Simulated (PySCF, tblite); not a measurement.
# C6H13NO: Lewis adducts, NMR shifts

What do calculations give for the Lewis adducts, NMR shifts of C6H13NO (`CC(=O)NCC(C)C`)?

Computed with tblite 0.8.0 and PySCF 2.14.0 and routines of our own; the level stands in each step. Atoms count from 0.

## 1. The starting structure

21 atoms, charge 0, multiplicity 1; geometry from: start built from the parent or by distance geometry.

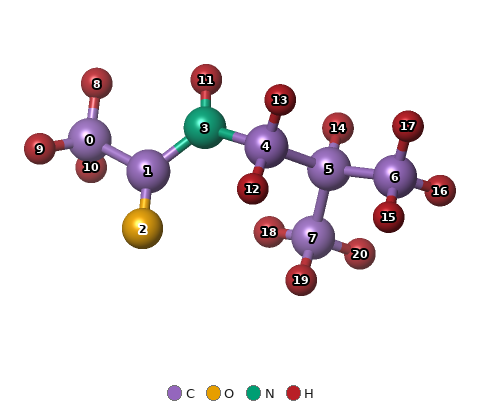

The starting geometry (carbon purple, oxygen amber, nitrogen teal, hydrogen red).

## 2. Geometry optimisation with GFN2-xTB

What the job is given:

```
{"job": {"kind": "relax", "xc": "GFN2-xTB", "basis": "xTB"}, "charge": 0, "multiplicity": 1}
C      3.267200     0.602800     0.017700
C      1.801600     0.803000     0.402600
O      1.361500     1.895000     0.666000
N      1.086200    -0.359800     0.458300
C     -0.323400    -0.405400     0.832500
C     -1.228000    -0.589400    -0.421000
C     -2.656700    -0.851900     0.015700
C     -1.165100     0.636600    -1.335700
H      3.565400    -0.446200     0.080900
H      3.878800     1.185800     0.702000
H      3.375700     0.956500    -1.010500
H      1.525100    -1.252600     0.223200
H     -0.603000     0.511800     1.383000
H     -0.439600    -1.249500     1.497200
H     -0.872700    -1.442500    -0.978600
H     -3.070100    -0.013400     0.617700
H     -3.303100    -1.017700    -0.838000
H     -2.714200    -1.762900     0.654000
H     -0.174200     0.789300    -1.737900
H     -1.468400     1.542800    -0.805900
H     -1.861000     0.501400    -2.185500
```

Command:

```
> OMP_NUM_THREADS=1 python redox_run.py task.json out
```

One launch serves the whole session: the jobs run in the order shown.

The log of the run:

```text
step      E/eV     max force
  0    -720.57313    1.160
  1    -720.63248    0.760
  2    -720.64641    0.579
  3    -720.65645    0.236
  4    -720.66242    0.208
  5    -720.66510    0.172
  6    -720.66792    0.114
  7    -720.66958    0.082
  8    -720.67099    0.104
  9    -720.67235    0.108
 10    -720.67388    0.111
 11    -720.67528    0.109
 12    -720.67636    0.096
 13    -720.67717    0.082
 14    -720.67793    0.069
 15    -720.67873    0.060
 16    -720.67953    0.067
 17    -720.68019    0.063
 18    -720.68064    0.045
 19    -720.68094    0.035
 20    -720.68118    0.038
 21    -720.68145    0.042
 22    -720.68180    0.044
 23    -720.68224    0.048
 24    -720.68276    0.050
 25    -720.68332    0.066
 26    -720.68391    0.067
 27    -720.68450    0.058
 28    -720.68515    0.063
 29    -720.68592    0.060
 30    -720.68684    0.066
 31    -720.68776    0.068
 32    -720.68851    0.063
 33    -720.68911    0.061
 34    -720.68973    0.063
 35    -720.69035    0.057
 36    -720.69099    0.060
 37    -720.69169    0.064
 38    -720.69244    0.060
 39    -720.69298    0.169
 40    -720.69375    0.059
 41    -720.69437    0.051
 42    -720.69497    0.063
 43    -720.69550    0.054
 44    -720.69594    0.044
 45    -720.69619    0.031
 46    -720.69633    0.035
 47    -720.69646    0.027
 48    -720.69657    0.023
 49    -720.69665    0.021
 50    -720.69671    0.018
 51    -720.69677    0.019
 52    -720.69683    0.016
 53    -720.69688    0.016
 54    -720.69692    0.018
 55    -720.69697    0.017
 56    -720.69704    0.021
 57    -720.69713    0.026
 58    -720.69723    0.027
 59    -720.69734    0.024
 60    -720.69749    0.030
 61    -720.69768    0.040
 62    -720.69790    0.042
 63    -720.69812    0.037
 64    -720.69836    0.036
 65    -720.69862    0.035
 66    -720.69889    0.046
 67    -720.69915    0.054
 68    -720.69934    0.057
 69    -720.69956    0.038
 70    -720.69976    0.038
 71    -720.69996    0.034
 72    -720.70013    0.032
 73    -720.70034    0.038
 74    -720.70049    0.027
 75    -720.70058    0.021
 76    -720.70064    0.019
 77    -720.70075    0.022
 78    -720.70089    0.029
 79    -720.70105    0.028
 80    -720.70120    0.024
 81    -720.70134    0.023
 82    -720.70144    0.022
 83    -720.70154    0.019
 84    -720.70163    0.020
 85    -720.70171    0.017
 86    -720.70178    0.016
 87    -720.70183    0.016
 88    -720.70186    0.016
 89    -720.70189    0.010
 90    -720.70191    0.009
```

The steps of the relaxation: (not every step is listed)

```
step  energy from step 0 (eV)  largest force (eV/Å)
   0                   0.0000                1.1598
   1                  -0.0593                0.7598
   2                  -0.0733                0.5789
   3                  -0.0833                0.2364
   4                  -0.0893                0.2081
   5                  -0.0920                0.1718
   6                  -0.0948                0.1137
   7                  -0.0965                0.0824
   8                  -0.0979                0.1041
  15                  -0.1056                0.0602
  22                  -0.1087                0.0440
  29                  -0.1128                0.0602
  36                  -0.1179                0.0605
  43                  -0.1224                0.0535
  50                  -0.1236                0.0180
  57                  -0.1240                0.0262
  64                  -0.1252                0.0361
  71                  -0.1268                0.0336
  78                  -0.1278                0.0287
  85                  -0.1286                0.0171
  86                  -0.1286                0.0159
  87                  -0.1287                0.0164
  88                  -0.1287                0.0161
  89                  -0.1288                0.0105
  90                  -0.1288                0.0085
```

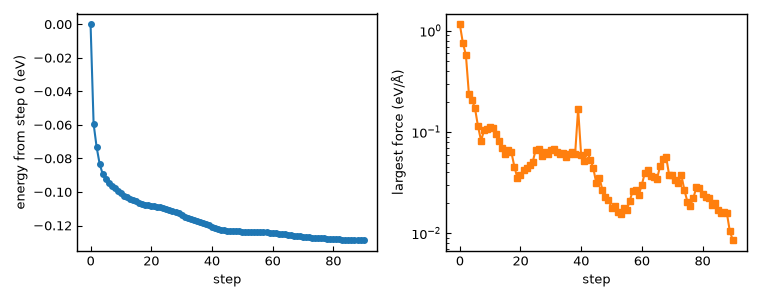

Energy and largest force along the relaxation.

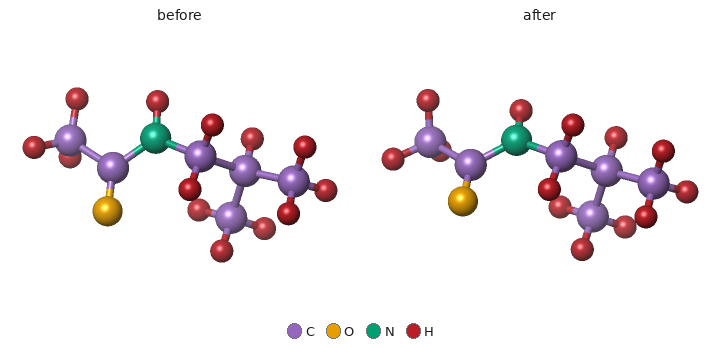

The geometry before (left) and after (right).

Close pairs (by a distance rule), those that changed most:

```
  bond  before (Å)  after (Å)  change (Å)
C6–H17       1.114      1.088      -0.026
C6–H15       1.112      1.087      -0.025
 C4–C5       1.557      1.534      -0.023
C7–H20       1.107      1.088      -0.019
C5–H14       1.079      1.097      +0.018
C4–H13       1.081      1.097      +0.016
 N3–C4       1.459      1.444      -0.016
N3–H11       1.022      1.007      -0.015
```

The next job starts from the end point, and lists it.

## 3. Harmonic vibrations with GFN2-xTB

What the job is given:

```
{"job": {"kind": "ir", "xc": "GFN2-xTB", "basis": "xTB"}, "charge": 0, "multiplicity": 1}
C      3.249914     0.636189     0.053390
C      1.843637     0.755664     0.609470
O      1.443336     1.723735     1.217782
N      1.074628    -0.330589     0.362567
C     -0.310628    -0.425951     0.757174
C     -1.250159    -0.616486    -0.440273
C     -2.679898    -0.811162     0.056194
C     -1.163187     0.578237    -1.385441
H      3.700113    -0.309316     0.346795
H      3.854092     1.456945     0.427984
H      3.218762     0.689437    -1.033377
H      1.456413    -1.097588    -0.167411
H     -0.546490     0.505790     1.276272
H     -0.432626    -1.261504     1.456997
H     -0.941832    -1.519758    -0.981887
H     -3.022497     0.079955     0.576472
H     -3.349814    -1.001017    -0.778856
H     -2.739211    -1.653644     0.741719
H     -0.150992     0.696180    -1.765226
H     -1.436823     1.491084    -0.861785
H     -1.834579     0.447686    -2.231110
```

The log of the run:

```text
mode    cm-1     km/mol
  1      42.7      5.62
  2      50.8      2.12
  3      76.8      0.58
  4      91.5      6.25
  5     188.2      0.64
  6     219.9      0.99
  7     228.2      1.91
  8     286.6      2.96
  9     311.9      0.38
 10     392.6      2.38
 11     430.4     12.99
 12     460.8     82.43
 13     495.7     18.22
 14     585.5      1.07
 15     622.1      4.32
 16     865.0      3.56
 17     890.4      3.35
 18     950.1      3.17
 19     951.8      7.88
 20     978.8      9.92
 21     991.5      2.03
 22     993.5      8.23
 23    1001.8     21.73
 24    1119.7     14.57
 25    1148.4     19.82
 26    1156.2      0.42
 27    1183.9      1.90
 28    1212.0     27.82
 29    1236.5     81.43
 30    1300.1      2.79
 31    1334.7      8.70
 32    1345.6      2.15
 33    1372.2     23.84
 34    1409.9      2.55
 35    1422.6      2.84
 36    1432.2    249.24
 37    1454.8      3.48
 38    1461.2      4.17
 39    1473.9      8.87
 40    1495.0      1.29
 41    1495.9      0.51
 42    1503.8      3.75
 43    1507.1      4.82
 44    1754.3    497.59
 45    2908.3     47.11
 46    2912.6     69.62
 47    2988.6      9.73
 48    3021.0     16.46
 49    3030.1     14.94
 50    3030.6     30.48
 51    3034.6     38.22
 52    3037.1      9.04
 53    3040.2     65.79
 54    3043.9     34.85
 55    3045.9     34.61
 56    3068.1      8.93
 57    3458.3      3.06
ZPE 481.772  H(298)-E 511.769  G(298)-E 390.284 kJ/mol  S 407.46 J/(mol K)
```

Which atoms move in the most intense modes:

```
cm⁻¹  km/mol                                   atoms
 461    82.4                                H11 47 %
1236    81.4             H12 24 %, H13 19 %, C1 15 %
1432   249.2              N3 39 %, H11 23 %, C1 20 %
1754   497.6                        C1 64 %, O2 32 %
2908    47.1                      H14 58 %, H13 34 %
2913    69.6                      H13 59 %, H14 34 %
3035    38.2            H20 39 %, H17 38 %, H18 11 %
3040    65.8  H16 37 %, H15 19 %, H20 17 %, H18 12 %
```

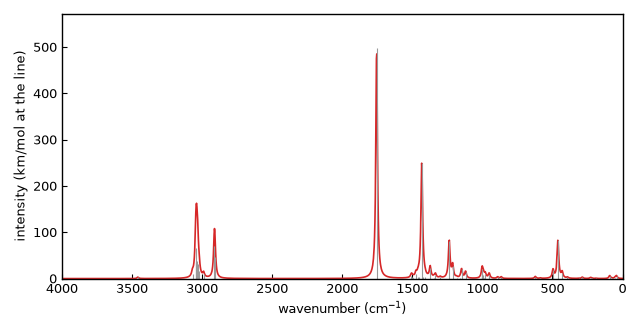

The infrared spectrum from these modes, unscaled. Lines are broadened to a width of 14 cm⁻¹ (Lorentzian).

## 4. Relaxing the molecule at PBE0-D3(BJ)/ma-def2-SVP

Settings changed since step 3:

```diff
@@ -1,2 +1,2 @@
-{"job": {"kind": "ir", "xc": "GFN2-xTB", "basis": "xTB"}, "charge": 0, "multiplicity": 1}
+{"job": {"xc": "PBE0", "basis": "ma-def2-SVP", "d3": "d3bj", "grid": 1, "kind": "geom"}, "charge": 0, "multiplicity": 1}
 C      3.249914     0.636189     0.053390
```

The log of the run:

```text
step   0  E = -365.80126072  max force = 0.012613
step   1  E = -365.80330170  max force = 0.002797
step   2  E = -365.80352270  max force = 0.000945
step   3  E = -365.80347706  max force = 0.002025
step   4  E = -365.80370817  max force = 0.000775
step   5  E = -365.80374821  max force = 0.000506
step   6  E = -365.80386786  max force = 0.001663
step   7  E = -365.80394711  max force = 0.001489
step   8  E = -365.80404268  max force = 0.000984
step   9  E = -365.80406388  max force = 0.000260
step  10  E = -365.80406535  max force = 0.000280
optimisation converged
```

It took 2.9 min on 1 thread of Arm Neoverse V2, shared host; peak memory 0.91 GiB.

Along the way: (the energy doesn't fall at every step)

```
step  energy from step 0 (eV)  largest force component (eV/Å)
   0                   0.0000                          0.6486
   1                  -0.0555                          0.1438
   2                  -0.0616                          0.0486
   3                  -0.0603                          0.1041
   4                  -0.0666                          0.0399
   5                  -0.0677                          0.0260
   6                  -0.0709                          0.0855
   7                  -0.0731                          0.0766
   8                  -0.0757                          0.0506
   9                  -0.0763                          0.0134
  10                  -0.0763                          0.0144
```

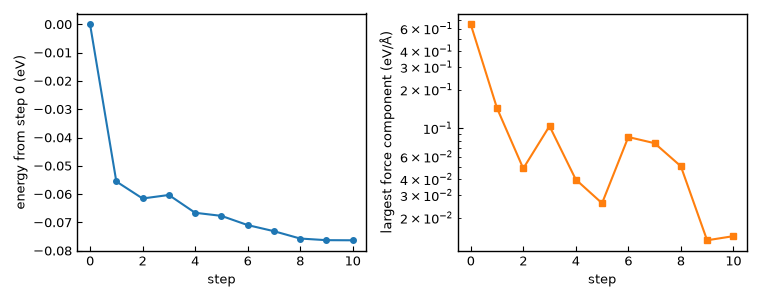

Energy and force, step by step.

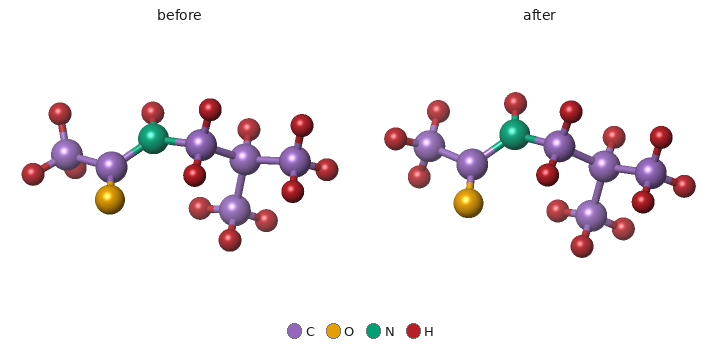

The geometry before (left) and after (right).

Distances of close pairs at the start and the end, largest changes first:

```
  bond  before (Å)  after (Å)  change (Å)
C6–H15       1.087      1.103      +0.015
C7–H19       1.087      1.102      +0.014
C6–H17       1.088      1.102      +0.014
 C0–H9       1.086      1.100      +0.014
C6–H16       1.087      1.101      +0.013
C7–H20       1.088      1.101      +0.013
C7–H18       1.088      1.100      +0.013
 C0–H8       1.088      1.099      +0.012
```

The end geometry stands in the next job.

```
                         at the end point                value
  point group (found at 0.08 Å tolerance)                   C1
rotational constants (GHz, main isotopes)  4.309, 1.022, 0.983
                        dipole moment (D)                 3.80
```

## 5. Single point (C6H13NO): wB97X-D3(BJ)/ma-def2-SVP

Geometry: PBE0-D3(BJ)/ma-def2-SVP.

What the job is given:

```
{"job": {"kind": "sp", "xc": "wB97X", "basis": "ma-def2-SVP", "d3": "d3bj", "grid": 2}, "charge": 0, "multiplicity": 1}
C      3.305797     0.293967    -0.166630
C      1.907311     0.563245     0.338917
O      1.568500     1.668109     0.723843
N      1.066544    -0.508069     0.343115
C     -0.303255    -0.434442     0.790267
C     -1.335159    -0.465828    -0.340637
C     -2.741400    -0.502132     0.245765
C     -1.156863     0.704520    -1.299516
H      3.464071    -0.736514    -0.514747
H      4.016873     0.510769     0.643512
H      3.523774     0.990346    -0.988376
H      1.409878    -1.388196    -0.016578
H     -0.398146     0.505233     1.356048
H     -0.497627    -1.264394     1.490912
H     -1.178016    -1.404162    -0.907005
H     -2.947446     0.411507     0.827620
H     -3.501661    -0.567298    -0.547429
H     -2.882192    -1.364610     0.916657
H     -0.141627     0.731403    -1.722385
H     -1.321347     1.663176    -0.782232
H     -1.869029     0.641343    -2.136707
```

The log of the run:

```text
coarse grid: 16728 points
cycle   1  E = -366.1841709761  dE =  1.225e+00  |g| = 8.358e-01  |ddm| = 5.445e+00
cycle   2  E = -366.0652161447  dE =  1.190e-01  |g| = 1.218e+00  |ddm| = 4.812e+00
cycle   3  E = -366.3394890654  dE = -2.743e-01  |g| = 6.748e-02  |ddm| = 3.271e+00
cycle   4  E = -366.3404290579  dE = -9.400e-04  |g| = 4.216e-02  |ddm| = 1.754e-01
cycle   5  E = -366.3408136580  dE = -3.846e-04  |g| = 7.547e-03  |ddm| = 8.263e-02
cycle   6  E = -366.3408346278  dE = -2.097e-05  |g| = 3.317e-03  |ddm| = 3.163e-02
cycle   7  E = -366.3408388347  dE = -4.207e-06  |g| = 1.037e-03  |ddm| = 1.555e-02
final grid: 159288 points
cycle   8  E = -366.3889883484  dE = -2.852e-05  |g| = 6.154e-03  |ddm| = 5.840e-02
cycle   9  E = -366.3889847791  dE =  3.569e-06  |g| = 7.962e-03  |ddm| = 2.180e-02
cycle  10  E = -366.3889962638  dE = -1.148e-05  |g| = 5.205e-04  |ddm| = 1.308e-02
cycle  11  E = -366.3889963391  dE = -7.527e-08  |g| = 2.450e-04  |ddm| = 1.584e-03
cycle  12  E = -366.3889963595  dE = -2.045e-08  |g| = 4.778e-05  |ddm| = 1.049e-03
cycle  13  E = -366.3889963608  dE = -1.303e-09  |g| = 2.966e-05  |ddm| = 2.826e-04
converged SCF energy = -366.3889963608
```

It took 20 s on 1 thread of Arm Neoverse V2, shared host; peak memory 1 GiB.

The fields below are evaluated on a grid from the run's orbitals.

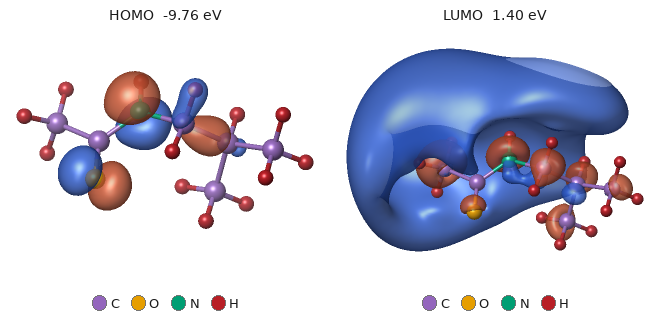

Frontier orbitals at wB97X/ma-def2-SVP; each surface holds 70 % of the orbital's density, blue and red mark the sign. The LUMO is diffuse and is cut off by the edge of the grid.

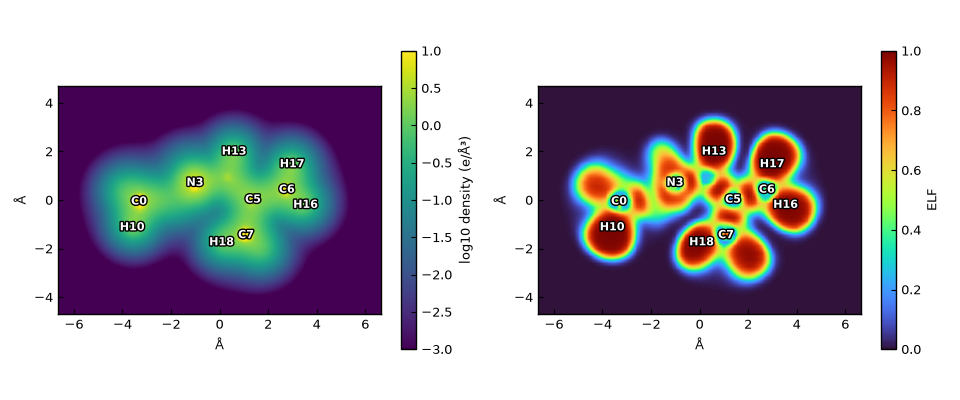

Density (left) and ELF (right) in a plane through or near 10 of the atoms.

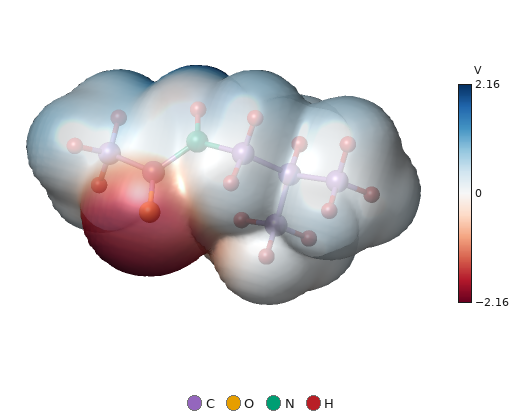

Electrostatic potential on the surface of density 0.002 e/bohr³; red is low, blue high. It runs from -2.16 V near O2 to 2.01 V near H11.

## 6. Geometry optimisation with GFN2-xTB

This step treats C6H14NO−, `CC(C)CN[C@@H](C)[O-]`.

What the job is given:

```
{"job": {"kind": "relax", "xc": "GFN2-xTB", "basis": "xTB"}, "charge": -1, "multiplicity": 1}
C      3.322000     0.287800    -0.171900
C      1.896600     0.571900     0.315900
O      1.585900     1.660500     0.727000
N      1.064100    -0.493400     0.322500
C     -0.306500    -0.438300     0.801600
C     -1.346200    -0.467600    -0.349400
C     -2.741000    -0.496300     0.234800
C     -1.145400     0.713500    -1.294500
H      3.473100    -0.743400    -0.516000
H      4.007500     0.508100     0.648800
H      3.516900     0.986400    -0.995200
H      1.401400    -1.394900    -0.016700
H     -0.409300     0.507600     1.372600
H     -0.490200    -1.266300     1.482000
H     -1.185500    -1.387200    -0.906500
H     -2.953800     0.413400     0.848600
H     -3.500500    -0.561100    -0.544400
H     -2.885700    -1.376000     0.913200
H     -0.143700     0.737300    -1.714000
H     -1.312000     1.666000    -0.773400
H     -1.876600     0.653900    -2.131600
H      2.228100     0.330300     1.364900
```

The log of the run:

```text
step      E/eV     max force
  0    -734.35944   12.657
  1    -736.66125    5.557
  2    -737.36825    2.753
  3    -737.97133    1.734
  4    -738.06880    1.132
  5    -738.22214    0.555
  6    -738.25260    0.526
  7    -738.29229    0.539
  8    -738.32302    0.564
  9    -738.35648    0.361
 10    -738.37495    0.291
 11    -738.38633    0.233
 12    -738.39321    0.218
 13    -738.39919    0.183
 14    -738.40377    0.154
 15    -738.40785    0.165
 16    -738.41162    0.174
 17    -738.41503    0.143
 18    -738.41819    0.130
 19    -738.42157    0.132
 20    -738.42535    0.158
 21    -738.42940    0.176
 22    -738.43358    0.170
 23    -738.43809    0.174
 24    -738.44361    0.179
 25    -738.45080    0.181
 26    -738.45854    0.186
 27    -738.46503    0.164
 28    -738.47008    0.131
 29    -738.47339    0.164
 30    -738.47654    0.165
 31    -738.48078    0.165
 32    -738.48569    0.209
 33    -738.49059    0.193
 34    -738.49463    0.123
 35    -738.49773    0.130
 36    -738.50035    0.150
 37    -738.50252    0.146
 38    -738.50452    0.103
 39    -738.50626    0.081
 40    -738.50730    0.071
 41    -738.50860    0.074
 42    -738.50961    0.084
 43    -738.51075    0.081
 44    -738.51194    0.067
 45    -738.51319    0.076
 46    -738.51434    0.074
 47    -738.51545    0.070
 48    -738.51655    0.081
 49    -738.51752    0.057
 50    -738.51821    0.058
 51    -738.51865    0.044
 52    -738.51900    0.044
 53    -738.51934    0.042
 54    -738.51970    0.041
 55    -738.52004    0.040
 56    -738.52036    0.031
 57    -738.52060    0.032
 58    -738.52074    0.032
 59    -738.52084    0.028
 60    -738.52094    0.024
 61    -738.52105    0.026
 62    -738.52116    0.020
 63    -738.52124    0.016
 64    -738.52130    0.018
 65    -738.52138    0.021
 66    -738.52150    0.028
 67    -738.52161    0.024
 68    -738.52171    0.025
 69    -738.52180    0.022
 70    -738.52194    0.027
 71    -738.52211    0.031
 72    -738.52228    0.029
 73    -738.52241    0.024
 74    -738.52252    0.025
 75    -738.52267    0.036
 76    -738.52286    0.043
 77    -738.52305    0.035
 78    -738.52321    0.033
 79    -738.52334    0.033
 80    -738.52352    0.036
 81    -738.52373    0.037
 82    -738.52392    0.028
 83    -738.52406    0.024
 84    -738.52417    0.024
 85    -738.52432    0.036
 86    -738.52450    0.037
 87    -738.52465    0.028
 88    -738.52476    0.029
 89    -738.52486    0.027
 90    -738.52499    0.037
 91    -738.52513    0.035
 92    -738.52526    0.030
 93    -738.52536    0.027
 94    -738.52545    0.025
 95    -738.52552    0.021
 96    -738.52557    0.013
 97    -738.52560    0.014
 98    -738.52563    0.019
 99    -738.52569    0.025
100    -738.52574    0.021
101    -738.52579    0.015
102    -738.52583    0.016
103    -738.52588    0.026
104    -738.52594    0.028
105    -738.52599    0.018
106    -738.52603    0.014
107    -738.52607    0.015
108    -738.52611    0.025
109    -738.52616    0.022
110    -738.52620    0.014
111    -738.52625    0.015
112    -738.52632    0.026
113    -738.52640    0.038
114    -738.52649    0.033
115    -738.52656    0.018
116    -738.52661    0.019
117    -738.52665    0.019
118    -738.52668    0.019
119    -738.52669    0.008
```

Along the way: (not every step is listed)

```
step  energy from step 0 (eV)  largest force (eV/Å)
   0                   0.0000               12.6571
   1                  -2.3018                5.5567
   2                  -3.0088                2.7534
   3                  -3.6119                1.7335
   4                  -3.7094                1.1323
   5                  -3.8627                0.5551
   6                  -3.8932                0.5263
   7                  -3.9329                0.5386
   8                  -3.9636                0.5642
  18                  -4.0588                0.1299
  28                  -4.1106                0.1312
  38                  -4.1451                0.1034
  48                  -4.1571                0.0807
  58                  -4.1613                0.0318
  68                  -4.1623                0.0247
  78                  -4.1638                0.0330
  88                  -4.1653                0.0294
  98                  -4.1662                0.0193
 108                  -4.1667                0.0245
 114                  -4.1671                0.0325
 115                  -4.1671                0.0180
 116                  -4.1672                0.0193
 117                  -4.1672                0.0188
 118                  -4.1672                0.0186
 119                  -4.1673                0.0083
```

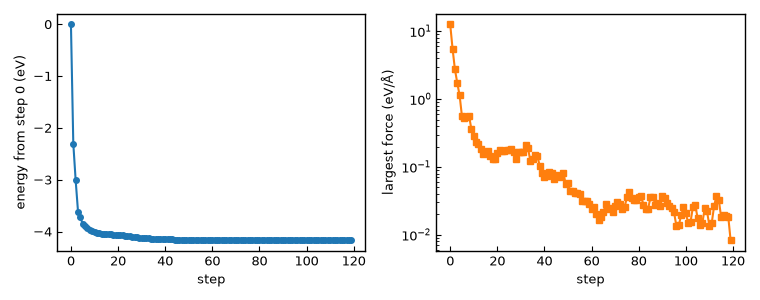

Energy and force, step by step.

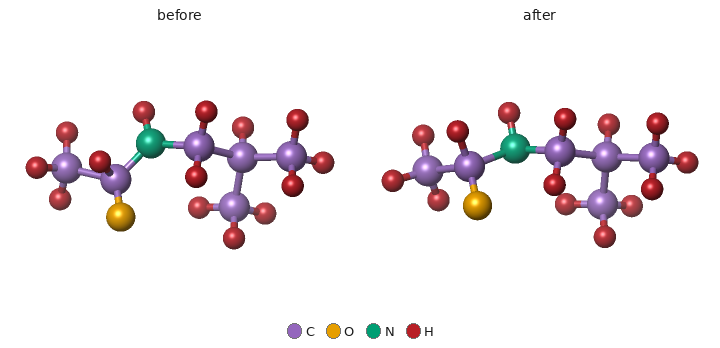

Before and after, at one scale.

Distances of close pairs at the start and the end, largest changes first:

```
  bond  before (Å)  after (Å)  change (Å)
 C1–N3       1.352      1.540      +0.188
 C1–O2       1.204      1.279      +0.075
C1–H21       1.126      1.175      +0.048
 C0–C1       1.533      1.568      +0.035
C6–H17       1.120      1.089      -0.031
C6–H15       1.118      1.088      -0.030
C4–H13       1.087      1.111      +0.024
C7–H20       1.113      1.092      -0.022
```

The end geometry stands in the next job.

(Continued in part 2 of 3.)
